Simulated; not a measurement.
## Molecular dynamics, with input and output: SiNH₂F₃ (part 1 of 2)

- system: SiNH₂F₃
- method: RKS B3LYP/def2-SVP

It belongs to a series of runs on one base structure; here: dynamics from the last frame of an earlier run. Figures and captions count atoms from 1; the log counts them from 0 in places.

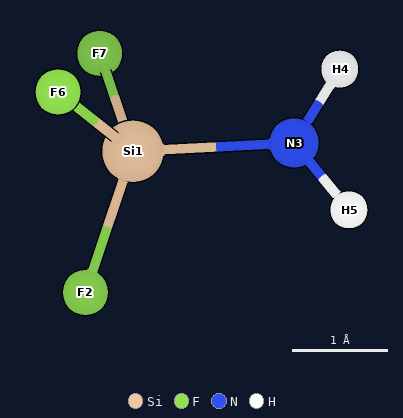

Fig. 1: The structure as given in the input (ball-and-stick view, seen at a tilt; atoms are numbered from 1 in the order of the input).

## Results in brief

| quantity | value |
| --- | --- |
| outcome | finished |
| mean temperature over the second half | 277 K |
| trajectory | 150 steps, 75 fs |
| ensemble | nvt_langevin |
| temperature in the input | 300.0 K |
| time step | 0.5 fs |
| potential energy (last step) | −17546.9508 eV |
| mean-field energy (last step) | −17546.9508 eV |
| largest force (length of the vector) (last step) | 1.917 eV/Å |
| hardware | 2 threads of Arm Neoverse V1, 24 GiB of memory available, shared host |
| wall time | 3.4 min (CPU time 6.6 min) |
| peak memory | 0.16 GiB |

So short a trajectory is not equilibrated. The logged temperature at the start can lie below the typed one, since it is counted over all degrees of freedom.

## Input
```yaml
crystal:
  periodic: [false, false, false]
  atoms:
    - { symbol: Si, position_ang: [0.195939, 0.011849, -0.046073] }
    - { symbol: F, position_ang: [0.167932, -0.254751, 1.538061] }
    - { symbol: "N", position_ang: [1.787112, 0.051482, -0.657662] }
    - { symbol: H, position_ang: [1.989933, -0.350528, -1.524738] }
    - { symbol: H, position_ang: [2.570226, 0.526207, -0.190166] }
    - { symbol: F, position_ang: [-0.699146, 1.250593, -0.461522] }
    - { symbol: F, position_ang: [-0.499693, -1.20243, -0.855194] }
basis:
  gaussian: { orbitals: def2-SVP }
hamiltonian:
  xc: b3lyp
md:
  timestep: 0.5
  n_steps: 150
  ensemble: nvt_langevin
  temperature: 300.0
  initial_velocities: maxwell_boltzmann
  seed: 24917
  friction: 0.005
```

Launched with:
```bash
dft run input.yaml --threads 2 --pin off --max-ram 3072MiB --backend cpu --events-out ev --progress --plain --runs-dir out
```

## Log
```
Engine: dft, aarch64-unknown-linux-gnu
Functional definition: B3LYP
  parameter a0 = 0.2
  parameter ax = 0.72
  parameter ac = 0.81
  exchange = (1 - a0 - ax)*slater_x + ax*b88_x + a0*exact_x
  correlation = (1 - ac)*vwn_rpa_c + ac*lyp_c
844 factors; integrals over basis functions are off by at most 4.0e-4 eV
mean field evaluation 1: about -17538.5119 eV, gradient 7.0e1 eV
mean field evaluation 2: about -17530.4336 eV, gradient 9.5e1 eV
mean field evaluation 4: about -17546.9603 eV, gradient 1.7e0 eV
mean field evaluation 8: about -17546.9742 eV, gradient 6.8e-2 eV
mean field evaluation 16: about -17546.9743 eV, gradient 7.8e-6 eV
mean field -17546.97425649 eV, -644.8394101597 hartree, gradient 7.8e-6 eV, S^2 0.000000; 0 other end points of the search recorded, 0 dependent functions left out
the calculation of the forces begins
reference -17546.97444659 eV, -644.8394171457 hartree; 25, 25 occupied and 59, 59 virtual orbitals, 844 factors
md step     0: t =     0.00 fs  T =   257.1 K  F+E_penalty+E_count = -17546.97425649 eV  E_kin = 0.232668 eV  (25 SCF iters)
these checks for a lower state are left out or cut short: starts, cluster_reference, orbital_swaps, neighbouring_geometries, increment
844 factors; integrals over basis functions are off by at most 4.0e-4 eV
mean field -17546.97718634 eV, -644.8395178295 hartree, gradient 6.2e-5 eV, S^2 0.000000; 0 other end points of the search recorded, 0 dependent functions left out
the calculation of the forces begins
reference -17546.97737633 eV, -644.8395248117 hartree; 25, 25 occupied and 59, 59 virtual orbitals, 844 factors
md step     1: t =     0.50 fs  T =   264.5 K  F+E_penalty+E_count = -17546.97718634 eV  E_kin = 0.239327 eV  (25 SCF iters)
[... from here on the SCF iterations and repeated set-up lines of each step are left out, up to the last step ...]
md step     2: t =     1.00 fs  T =   256.8 K  F+E_penalty+E_count = -17546.98303133 eV  E_kin = 0.232353 eV  (25 SCF iters)
md step     3: t =     1.50 fs  T =   265.8 K  F+E_penalty+E_count = -17546.98452057 eV  E_kin = 0.240465 eV  (25 SCF iters)
md step     4: t =     2.00 fs  T =   246.1 K  F+E_penalty+E_count = -17546.97788485 eV  E_kin = 0.222717 eV  (24 SCF iters)
md step     5: t =     2.50 fs  T =   216.8 K  F+E_penalty+E_count = -17546.96359608 eV  E_kin = 0.196156 eV  (24 SCF iters)
md step     6: t =     3.00 fs  T =   201.0 K  F+E_penalty+E_count = -17546.94488316 eV  E_kin = 0.181847 eV  (25 SCF iters)
md step     7: t =     3.50 fs  T =   180.0 K  F+E_penalty+E_count = -17546.92666247 eV  E_kin = 0.162847 eV  (25 SCF iters)
md step     8: t =     4.00 fs  T =   178.5 K  F+E_penalty+E_count = -17546.91518673 eV  E_kin = 0.161546 eV  (22 SCF iters)
md step     9: t =     4.50 fs  T =   183.9 K  F+E_penalty+E_count = -17546.91235481 eV  E_kin = 0.166371 eV  (22 SCF iters)
md step    10: t =     5.00 fs  T =   181.3 K  F+E_penalty+E_count = -17546.91643719 eV  E_kin = 0.164023 eV  (22 SCF iters)
md step    11: t =     5.50 fs  T =   198.9 K  F+E_penalty+E_count = -17546.92488494 eV  E_kin = 0.179975 eV  (25 SCF iters)
md step    12: t =     6.00 fs  T =   221.4 K  F+E_penalty+E_count = -17546.93309024 eV  E_kin = 0.200323 eV  (25 SCF iters)
md step    13: t =     6.50 fs  T =   234.6 K  F+E_penalty+E_count = -17546.93814744 eV  E_kin = 0.212305 eV  (25 SCF iters)
md step    14: t =     7.00 fs  T =   232.1 K  F+E_penalty+E_count = -17546.93867123 eV  E_kin = 0.210033 eV  (25 SCF iters)
md step    15: t =     7.50 fs  T =   231.7 K  F+E_penalty+E_count = -17546.93457372 eV  E_kin = 0.209605 eV  (25 SCF iters)
md step    16: t =     8.00 fs  T =   235.2 K  F+E_penalty+E_count = -17546.92999429 eV  E_kin = 0.212857 eV  (25 SCF iters)
md step    17: t =     8.50 fs  T =   236.7 K  F+E_penalty+E_count = -17546.93051160 eV  E_kin = 0.214130 eV  (25 SCF iters)
md step    18: t =     9.00 fs  T =   239.2 K  F+E_penalty+E_count = -17546.93857332 eV  E_kin = 0.216425 eV  (25 SCF iters)
md step    19: t =     9.50 fs  T =   251.4 K  F+E_penalty+E_count = -17546.95154269 eV  E_kin = 0.227473 eV  (25 SCF iters)
md step    20: t =    10.00 fs  T =   257.9 K  F+E_penalty+E_count = -17546.96362697 eV  E_kin = 0.233348 eV  (23 SCF iters)
md step    21: t =    10.50 fs  T =   273.1 K  F+E_penalty+E_count = -17546.97022792 eV  E_kin = 0.247119 eV  (25 SCF iters)
md step    22: t =    11.00 fs  T =   273.3 K  F+E_penalty+E_count = -17546.97001126 eV  E_kin = 0.247253 eV  (24 SCF iters)
md step    23: t =    11.50 fs  T =   271.8 K  F+E_penalty+E_count = -17546.96529560 eV  E_kin = 0.245943 eV  (24 SCF iters)
md step    24: t =    12.00 fs  T =   289.4 K  F+E_penalty+E_count = -17546.96016039 eV  E_kin = 0.261826 eV  (24 SCF iters)
md step    25: t =    12.50 fs  T =   295.5 K  F+E_penalty+E_count = -17546.95687872 eV  E_kin = 0.267409 eV  (24 SCF iters)
md step    26: t =    13.00 fs  T =   288.0 K  F+E_penalty+E_count = -17546.95613399 eV  E_kin = 0.260618 eV  (24 SCF iters)
md step    27: t =    13.50 fs  T =   294.0 K  F+E_penalty+E_count = -17546.95916748 eV  E_kin = 0.265990 eV  (26 SCF iters)
md step    28: t =    14.00 fs  T =   298.9 K  F+E_penalty+E_count = -17546.96559531 eV  E_kin = 0.270445 eV  (25 SCF iters)
md step    29: t =    14.50 fs  T =   301.7 K  F+E_penalty+E_count = -17546.97255026 eV  E_kin = 0.272954 eV  (25 SCF iters)
md step    30: t =    15.00 fs  T =   307.7 K  F+E_penalty+E_count = -17546.97746422 eV  E_kin = 0.278393 eV  (25 SCF iters)
md step    31: t =    15.50 fs  T =   299.5 K  F+E_penalty+E_count = -17546.97878422 eV  E_kin = 0.271000 eV  (25 SCF iters)
md step    32: t =    16.00 fs  T =   309.4 K  F+E_penalty+E_count = -17546.97764502 eV  E_kin = 0.279988 eV  (25 SCF iters)
md step    33: t =    16.50 fs  T =   309.0 K  F+E_penalty+E_count = -17546.97674575 eV  E_kin = 0.279619 eV  (25 SCF iters)
md step    34: t =    17.00 fs  T =   307.3 K  F+E_penalty+E_count = -17546.97809129 eV  E_kin = 0.278080 eV  (25 SCF iters)
md step    35: t =    17.50 fs  T =   326.7 K  F+E_penalty+E_count = -17546.98330781 eV  E_kin = 0.295623 eV  (22 SCF iters)
md step    36: t =    18.00 fs  T =   335.4 K  F+E_penalty+E_count = -17546.99234801 eV  E_kin = 0.303473 eV  (25 SCF iters)
md step    37: t =    18.50 fs  T =   350.8 K  F+E_penalty+E_count = -17547.00306697 eV  E_kin = 0.317366 eV  (25 SCF iters)
md step    38: t =    19.00 fs  T =   368.4 K  F+E_penalty+E_count = -17547.01313316 eV  E_kin = 0.333308 eV  (25 SCF iters)
md step    39: t =    19.50 fs  T =   373.4 K  F+E_penalty+E_count = -17547.01987454 eV  E_kin = 0.337867 eV  (26 SCF iters)
md step    40: t =    20.00 fs  T =   368.7 K  F+E_penalty+E_count = -17547.02209904 eV  E_kin = 0.333569 eV  (25 SCF iters)
md step    41: t =    20.50 fs  T =   373.0 K  F+E_penalty+E_count = -17547.02092330 eV  E_kin = 0.337480 eV  (25 SCF iters)
md step    42: t =    21.00 fs  T =   371.3 K  F+E_penalty+E_count = -17547.01864326 eV  E_kin = 0.335951 eV  (25 SCF iters)
md step    43: t =    21.50 fs  T =   365.1 K  F+E_penalty+E_count = -17547.01766141 eV  E_kin = 0.330350 eV  (26 SCF iters)
md step    44: t =    22.00 fs  T =   364.3 K  F+E_penalty+E_count = -17547.01894122 eV  E_kin = 0.329635 eV  (25 SCF iters)
md step    45: t =    22.50 fs  T =   355.4 K  F+E_penalty+E_count = -17547.02201401 eV  E_kin = 0.321589 eV  (25 SCF iters)
md step    46: t =    23.00 fs  T =   370.3 K  F+E_penalty+E_count = -17547.02509320 eV  E_kin = 0.335046 eV  (25 SCF iters)
md step    47: t =    23.50 fs  T =   353.8 K  F+E_penalty+E_count = -17547.02554975 eV  E_kin = 0.320165 eV  (25 SCF iters)
md step    48: t =    24.00 fs  T =   352.7 K  F+E_penalty+E_count = -17547.02261105 eV  E_kin = 0.319091 eV  (25 SCF iters)
md step    49: t =    24.50 fs  T =   337.7 K  F+E_penalty+E_count = -17547.01656904 eV  E_kin = 0.305530 eV  (25 SCF iters)
md step    50: t =    25.00 fs  T =   336.2 K  F+E_penalty+E_count = -17547.00737170 eV  E_kin = 0.304173 eV  (25 SCF iters)
md step    51: t =    25.50 fs  T =   347.9 K  F+E_penalty+E_count = -17546.99679352 eV  E_kin = 0.314818 eV  (25 SCF iters)
md step    52: t =    26.00 fs  T =   331.9 K  F+E_penalty+E_count = -17546.98802159 eV  E_kin = 0.300350 eV  (26 SCF iters)
md step    53: t =    26.50 fs  T =   338.0 K  F+E_penalty+E_count = -17546.98248694 eV  E_kin = 0.305831 eV  (26 SCF iters)
md step    54: t =    27.00 fs  T =   331.4 K  F+E_penalty+E_count = -17546.98000883 eV  E_kin = 0.299898 eV  (25 SCF iters)
md step    55: t =    27.50 fs  T =   330.6 K  F+E_penalty+E_count = -17546.97962801 eV  E_kin = 0.299094 eV  (25 SCF iters)
md step    56: t =    28.00 fs  T =   314.9 K  F+E_penalty+E_count = -17546.97796594 eV  E_kin = 0.284941 eV  (25 SCF iters)
md step    57: t =    28.50 fs  T =   311.5 K  F+E_penalty+E_count = -17546.97190524 eV  E_kin = 0.281879 eV  (25 SCF iters)
md step    58: t =    29.00 fs  T =   308.4 K  F+E_penalty+E_count = -17546.96124564 eV  E_kin = 0.279044 eV  (25 SCF iters)
md step    59: t =    29.50 fs  T =   287.9 K  F+E_penalty+E_count = -17546.94801753 eV  E_kin = 0.260494 eV  (25 SCF iters)
md step    60: t =    30.00 fs  T =   276.8 K  F+E_penalty+E_count = -17546.93452523 eV  E_kin = 0.250475 eV  (24 SCF iters)
md step    61: t =    30.50 fs  T =   256.6 K  F+E_penalty+E_count = -17546.92274770 eV  E_kin = 0.232171 eV  (25 SCF iters)
md step    62: t =    31.00 fs  T =   232.0 K  F+E_penalty+E_count = -17546.91487178 eV  E_kin = 0.209899 eV  (22 SCF iters)
md step    63: t =    31.50 fs  T =   223.2 K  F+E_penalty+E_count = -17546.91180947 eV  E_kin = 0.202000 eV  (22 SCF iters)
md step    64: t =    32.00 fs  T =   231.2 K  F+E_penalty+E_count = -17546.91266554 eV  E_kin = 0.209191 eV  (25 SCF iters)
md step    65: t =    32.50 fs  T =   233.5 K  F+E_penalty+E_count = -17546.91413967 eV  E_kin = 0.211277 eV  (25 SCF iters)
md step    66: t =    33.00 fs  T =   241.2 K  F+E_penalty+E_count = -17546.91224576 eV  E_kin = 0.218198 eV  (25 SCF iters)
md step    67: t =    33.50 fs  T =   233.9 K  F+E_penalty+E_count = -17546.90476331 eV  E_kin = 0.211681 eV  (25 SCF iters)
md step    68: t =    34.00 fs  T =   216.1 K  F+E_penalty+E_count = -17546.89394799 eV  E_kin = 0.195527 eV  (25 SCF iters)
md step    69: t =    34.50 fs  T =   202.1 K  F+E_penalty+E_count = -17546.88314743 eV  E_kin = 0.182901 eV  (25 SCF iters)
md step    70: t =    35.00 fs  T =   205.4 K  F+E_penalty+E_count = -17546.87575492 eV  E_kin = 0.185886 eV  (22 SCF iters)
md step    71: t =    35.50 fs  T =   209.4 K  F+E_penalty+E_count = -17546.87428920 eV  E_kin = 0.189443 eV  (21 SCF iters)
md step    72: t =    36.00 fs  T =   206.9 K  F+E_penalty+E_count = -17546.87856476 eV  E_kin = 0.187211 eV  (22 SCF iters)
md step    73: t =    36.50 fs  T =   226.6 K  F+E_penalty+E_count = -17546.88750828 eV  E_kin = 0.205001 eV  (25 SCF iters)
md step    74: t =    37.00 fs  T =   230.2 K  F+E_penalty+E_count = -17546.89774223 eV  E_kin = 0.208247 eV  (25 SCF iters)
md step    75: t =    37.50 fs  T =   226.8 K  F+E_penalty+E_count = -17546.90544004 eV  E_kin = 0.205190 eV  (25 SCF iters)
md step    76: t =    38.00 fs  T =   226.6 K  F+E_penalty+E_count = -17546.90962005 eV  E_kin = 0.205073 eV  (25 SCF iters)
md step    77: t =    38.50 fs  T =   217.6 K  F+E_penalty+E_count = -17546.91116845 eV  E_kin = 0.196862 eV  (25 SCF iters)
md step    78: t =    39.00 fs  T =   223.3 K  F+E_penalty+E_count = -17546.91262565 eV  E_kin = 0.202080 eV  (25 SCF iters)
md step    79: t =    39.50 fs  T =   231.8 K  F+E_penalty+E_count = -17546.91699793 eV  E_kin = 0.209716 eV  (22 SCF iters)
md step    80: t =    40.00 fs  T =   253.4 K  F+E_penalty+E_count = -17546.92603558 eV  E_kin = 0.229308 eV  (22 SCF iters)
md step    81: t =    40.50 fs  T =   271.9 K  F+E_penalty+E_count = -17546.93958809 eV  E_kin = 0.245986 eV  (25 SCF iters)
md step    82: t =    41.00 fs  T =   273.6 K  F+E_penalty+E_count = -17546.95561878 eV  E_kin = 0.247576 eV  (25 SCF iters)
md step    83: t =    41.50 fs  T =   300.5 K  F+E_penalty+E_count = -17546.97123306 eV  E_kin = 0.271910 eV  (25 SCF iters)
md step    84: t =    42.00 fs  T =   319.0 K  F+E_penalty+E_count = -17546.98415927 eV  E_kin = 0.288597 eV  (25 SCF iters)
md step    85: t =    42.50 fs  T =   325.4 K  F+E_penalty+E_count = -17546.99210416 eV  E_kin = 0.294412 eV  (25 SCF iters)
md step    86: t =    43.00 fs  T =   339.1 K  F+E_penalty+E_count = -17546.99422379 eV  E_kin = 0.306791 eV  (25 SCF iters)
md step    87: t =    43.50 fs  T =   328.3 K  F+E_penalty+E_count = -17546.99315126 eV  E_kin = 0.297079 eV  (26 SCF iters)
md step    88: t =    44.00 fs  T =   351.5 K  F+E_penalty+E_count = -17546.99268302 eV  E_kin = 0.318080 eV  (25 SCF iters)
md step    89: t =    44.50 fs  T =   349.7 K  F+E_penalty+E_count = -17546.99500704 eV  E_kin = 0.316408 eV  (25 SCF iters)
md step    90: t =    45.00 fs  T =   353.1 K  F+E_penalty+E_count = -17547.00007058 eV  E_kin = 0.319511 eV  (25 SCF iters)
md step    91: t =    45.50 fs  T =   359.9 K  F+E_penalty+E_count = -17547.00558305 eV  E_kin = 0.325685 eV  (25 SCF iters)
md step    92: t =    46.00 fs  T =   348.0 K  F+E_penalty+E_count = -17547.00891241 eV  E_kin = 0.314873 eV  (25 SCF iters)
md step    93: t =    46.50 fs  T =   333.7 K  F+E_penalty+E_count = -17547.00697018 eV  E_kin = 0.301919 eV  (25 SCF iters)
md step    94: t =    47.00 fs  T =   308.9 K  F+E_penalty+E_count = -17546.99879439 eV  E_kin = 0.279519 eV  (25 SCF iters)
md step    95: t =    47.50 fs  T =   293.3 K  F+E_penalty+E_count = -17546.98546664 eV  E_kin = 0.265341 eV  (25 SCF iters)
md step    96: t =    48.00 fs  T =   267.8 K  F+E_penalty+E_count = -17546.96921628 eV  E_kin = 0.242300 eV  (25 SCF iters)
md step    97: t =    48.50 fs  T =   250.2 K  F+E_penalty+E_count = -17546.95350823 eV  E_kin = 0.226424 eV  (25 SCF iters)
md step    98: t =    49.00 fs  T =   233.1 K  F+E_penalty+E_count = -17546.94088397 eV  E_kin = 0.210915 eV  (22 SCF iters)
md step    99: t =    49.50 fs  T =   227.7 K  F+E_penalty+E_count = -17546.93172062 eV  E_kin = 0.205985 eV  (22 SCF iters)
md step   100: t =    50.00 fs  T =   211.1 K  F+E_penalty+E_count = -17546.92632755 eV  E_kin = 0.190965 eV  (23 SCF iters)
md step   101: t =    50.50 fs  T =   194.5 K  F+E_penalty+E_count = -17546.92345350 eV  E_kin = 0.176032 eV  (25 SCF iters)
md step   102: t =    51.00 fs  T =   195.1 K  F+E_penalty+E_count = -17546.92011867 eV  E_kin = 0.176540 eV  (25 SCF iters)
md step   103: t =    51.50 fs  T =   195.8 K  F+E_penalty+E_count = -17546.91324955 eV  E_kin = 0.177144 eV  (25 SCF iters)
md step   104: t =    52.00 fs  T =   183.8 K  F+E_penalty+E_count = -17546.90352376 eV  E_kin = 0.166286 eV  (25 SCF iters)
md step   105: t =    52.50 fs  T =   172.2 K  F+E_penalty+E_count = -17546.89398023 eV  E_kin = 0.155781 eV  (25 SCF iters)
md step   106: t =    53.00 fs  T =   170.2 K  F+E_penalty+E_count = -17546.88687217 eV  E_kin = 0.153991 eV  (22 SCF iters)
md step   107: t =    53.50 fs  T =   169.1 K  F+E_penalty+E_count = -17546.88418423 eV  E_kin = 0.152970 eV  (22 SCF iters)
md step   108: t =    54.00 fs  T =   180.4 K  F+E_penalty+E_count = -17546.88778889 eV  E_kin = 0.163243 eV  (22 SCF iters)
md step   109: t =    54.50 fs  T =   180.0 K  F+E_penalty+E_count = -17546.89691570 eV  E_kin = 0.162886 eV  (22 SCF iters)
md step   110: t =    55.00 fs  T =   188.5 K  F+E_penalty+E_count = -17546.90910643 eV  E_kin = 0.170538 eV  (25 SCF iters)
md step   111: t =    55.50 fs  T =   206.0 K  F+E_penalty+E_count = -17546.92222258 eV  E_kin = 0.186368 eV  (25 SCF iters)
md step   112: t =    56.00 fs  T =   229.3 K  F+E_penalty+E_count = -17546.93440133 eV  E_kin = 0.207469 eV  (25 SCF iters)
md step   113: t =    56.50 fs  T =   245.1 K  F+E_penalty+E_count = -17546.94388424 eV  E_kin = 0.221794 eV  (25 SCF iters)
md step   114: t =    57.00 fs  T =   246.4 K  F+E_penalty+E_count = -17546.95151964 eV  E_kin = 0.222928 eV  (25 SCF iters)
md step   115: t =    57.50 fs  T =   247.3 K  F+E_penalty+E_count = -17546.95937702 eV  E_kin = 0.223782 eV  (25 SCF iters)
md step   116: t =    58.00 fs  T =   261.5 K  F+E_penalty+E_count = -17546.96887182 eV  E_kin = 0.236639 eV  (24 SCF iters)
md step   117: t =    58.50 fs  T =   280.4 K  F+E_penalty+E_count = -17546.98094910 eV  E_kin = 0.253722 eV  (24 SCF iters)
md step   118: t =    59.00 fs  T =   285.7 K  F+E_penalty+E_count = -17546.99626279 eV  E_kin = 0.258489 eV  (24 SCF iters)
md step   119: t =    59.50 fs  T =   315.5 K  F+E_penalty+E_count = -17547.01435874 eV  E_kin = 0.285503 eV  (24 SCF iters)
```
